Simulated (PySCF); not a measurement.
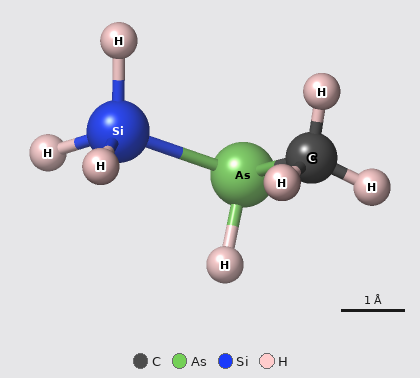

The structure as given in the input (ball-and-stick view, seen at a tilt). Bond lengths as drawn: As–C 1.98 Å, As–H 1.51 Å, As–Si 2.32 Å, C–H 1.09 Å and H–Si 1.47 Å.

## CH7AsSi: geometry relaxation

System: CH7AsSi.
Method: PBE0-D3(BJ)/def2-SVP geometry optimisation from the GFN2-xTB point and Hessian, gas phase (PySCF 2.14.0).

### Input
```
{"job": {"xc": "PBE0", "basis": "def2-SVP", "kind": "refine"}, "charge": 0, "multiplicity": 1}
C     -1.552722    -0.467641    -0.099106
As    -0.216399     0.452658    -1.230332
Si     1.604646     0.114989     0.174236
H     -1.480883    -0.175552     0.947404
H     -2.561677    -0.252795    -0.452358
H     -1.398143    -1.544952    -0.170013
H     -0.488817     1.822499    -0.660809
H      2.748381     0.937065    -0.233923
H      2.020049    -1.293897     0.113773
H      1.334447     0.412280     1.588601
```

The first line tells a small driver script what to run in PySCF; the rest is the geometry in Å.

Machine: 1 CPU thread, shared host.

Launch command:
```bash
OMP_NUM_THREADS=1 python <driver script> task.json out
```

### Log
```
step      E/eV     max force
  0    -69847.27544   0.6388
  1    -69847.32275   0.1592
  2    -69847.32447   0.0372
  3    -69847.32450   0.0286
  4    -69847.32475   0.0092
```

### Trajectory as extended XYZ (Å, eV, eV/Å), 5 frames, from step=0 to step=4
```
10
Properties=species:S:1:pos:R:3:forces:R:3 step=0 energy=-69847.27544
C    -1.5527   -0.4676   -0.0991    0.1720  -0.0120  -0.0070
As   -0.2164    0.4527   -1.2303   -0.4080  -0.1860  -0.4550
Si    1.6046    0.1150    0.1742    0.0770  -0.0560   0.1810
H    -1.4809   -0.1756    0.9474    0.0310   0.1000   0.3250
H    -2.5617   -0.2528   -0.4524   -0.2260   0.1380  -0.2060
H    -1.3981   -1.5450   -0.1700    0.0810  -0.3030  -0.0570
H    -0.4888    1.8225   -0.6608    0.0000   0.3430   0.0870
H     2.7484    0.9371   -0.2339    0.3820   0.3400  -0.2560
H     2.0200   -1.2939    0.1138    0.0900  -0.5010  -0.1060
H     1.3344    0.4123    1.5886   -0.1990   0.1380   0.4930
10
Properties=species:S:1:pos:R:3:forces:R:3 step=1 energy=-69847.32275
C    -1.5561   -0.4726   -0.0859   -0.0770   0.0010  -0.0010
As   -0.2329    0.4404   -1.2396    0.0400   0.1340   0.0760
Si    1.6258    0.1051    0.1958   -0.0360   0.0140  -0.0840
H    -1.4896   -0.1786    0.9701    0.0090   0.0090  -0.0030
H    -2.5636   -0.2414   -0.4630    0.0290  -0.0140   0.0170
H    -1.3997   -1.5578   -0.1685    0.0060   0.0070  -0.0080
H    -0.4669    1.8533   -0.6832    0.0100  -0.1450  -0.0460
H     2.7559    0.9756   -0.2609   -0.0260  -0.0420   0.0530
H     2.0417   -1.3304    0.0868    0.0030   0.0540   0.0380
H     1.2943    0.4110    1.6259    0.0410  -0.0200  -0.0410
10
Properties=species:S:1:pos:R:3:forces:R:3 step=2 energy=-69847.32447
C    -1.5556   -0.4789   -0.0946    0.0070  -0.0160   0.0090
As   -0.2381    0.4657   -1.2333    0.0090  -0.0360  -0.0030
Si    1.6226    0.1136    0.1897    0.0030   0.0020   0.0120
H    -1.4877   -0.1997    0.9656   -0.0030  -0.0030  -0.0110
H    -2.5645   -0.2509   -0.4664    0.0010   0.0030   0.0010
H    -1.3882   -1.5613   -0.1956   -0.0010   0.0230   0.0010
H    -0.4851    1.8539   -0.6499   -0.0030   0.0260   0.0070
H     2.7789    0.9376   -0.2798   -0.0120  -0.0070   0.0060
H     2.0044   -1.3320    0.1252   -0.0040   0.0120  -0.0080
H     1.3222    0.4566    1.6166    0.0030  -0.0040  -0.0140
10
Properties=species:S:1:pos:R:3:forces:R:3 step=3 energy=-69847.32450
C    -1.5615   -0.4683   -0.0831    0.0080   0.0150  -0.0010
As   -0.2335    0.4351   -1.2432   -0.0120  -0.0120  -0.0070
Si    1.6237    0.1045    0.1866    0.0110  -0.0110   0.0240
H    -1.4933   -0.1613    0.9690    0.0030  -0.0010  -0.0010
H    -2.5675   -0.2412   -0.4628   -0.0010  -0.0010  -0.0050
H    -1.4025   -1.5531   -0.1551   -0.0020  -0.0160  -0.0010
H    -0.4697    1.8397   -0.6948   -0.0010   0.0210   0.0070
H     2.7543    0.9851   -0.2361    0.0020   0.0070  -0.0180
H     2.0606   -1.3216    0.0765   -0.0010  -0.0040  -0.0010
H     1.2984    0.3859    1.6205   -0.0100   0.0030   0.0030
10
Properties=species:S:1:pos:R:3:forces:R:3 step=4 energy=-69847.32475
C    -1.5590   -0.4726   -0.0877   -0.0030   0.0020  -0.0030
As   -0.2346    0.4461   -1.2384    0.0000   0.0040   0.0000
Si    1.6235    0.1074    0.1896   -0.0050   0.0030  -0.0060
H    -1.4909   -0.1776    0.9677    0.0000   0.0010   0.0050
H    -2.5659   -0.2441   -0.4644    0.0000   0.0000   0.0000
H    -1.3979   -1.5566   -0.1719    0.0010  -0.0050  -0.0010
H    -0.4739    1.8466   -0.6769    0.0010  -0.0040  -0.0010
H     2.7613    0.9671   -0.2566    0.0060   0.0050  -0.0010
H     2.0395   -1.3257    0.0961    0.0020  -0.0090   0.0000
H     1.3068    0.4140    1.6199   -0.0020   0.0020   0.0080
```

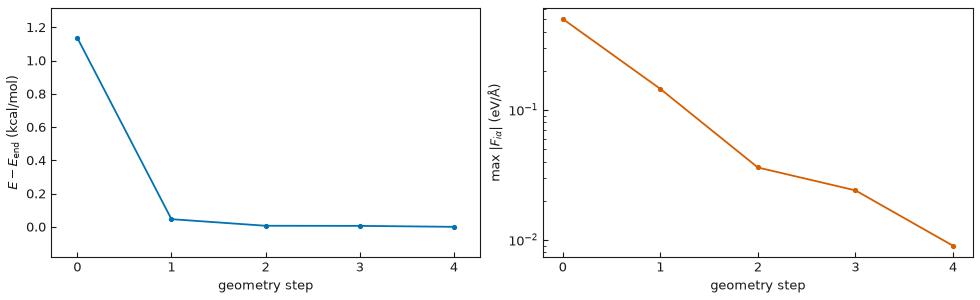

Progress of the relaxation, step by step (steps are counted from 0).

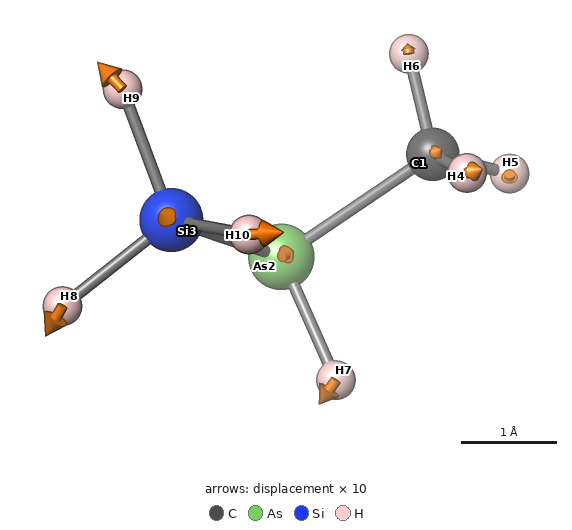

The starting structure with the displacements as orange arrows, magnified 10 times (ball-and-stick view, seen at a tilt). The two geometries are laid on each other by the best rigid fit. Over 4 geometry steps the energy falls by 1.14 kcal/mol. The largest force component goes from 0.5 to 0.009 eV/Å. H10 moves most after the best rigid fit: 0.042 Å. Largest moves by element: H 0.042 Å, Si 0.026 Å, As 0.021 Å, C 0.014 Å. Distances before and after: As2–Si3 2.324 → 2.368 Å, Si3–H8 1.467 → 1.494 Å, Si3–H10 1.470 → 1.497 Å, As2–H7 1.508 → 1.528 Å. (Atoms are counted from 1 in the order of the input.)

### Results in brief

| quantity | value |
| --- | --- |
| outcome | converged |
| total energy | −2566.841862 hartree |
| wall time | 21 s |
| peak memory | 0.5 GiB |

Hardware: one thread of Intel Xeon Platinum 8488C. The machine was shared with other jobs.
